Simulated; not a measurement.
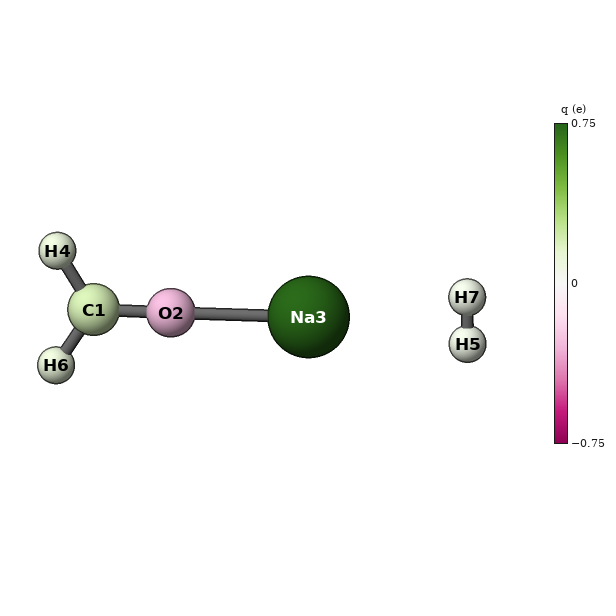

Atoms are coloured by their Mulliken charges. State: charge +1, singlet. The geometry was computed by an optimisation with PBE-D4/def2-SVP. No frequency run is at hand to confirm it as a minimum. Method: RKS PBE-D4/def2-SVP.

### Which atom carries the highest charge (most positive or least negative)?

Na3 (0.74 e).

### And the lowest?

O2 (−0.28 e).

List the Mulliken charges.

| atom | value (e) |
| --- | --- |
| C1 | 0.20 |
| O2 | −0.28 |
| Na3 | 0.74 |
| H4 | 0.11 |
| H5 | 0.06 |
| H6 | 0.11 |
| H7 | 0.06 |

Mulliken values depend strongly on the basis set and can even reverse the polarity of a bond.

Cost: the run behind this (7 atoms in its input) took 81 s of wall time on 2 threads of Arm Neoverse V2. The host was shared, and the program was a development build.
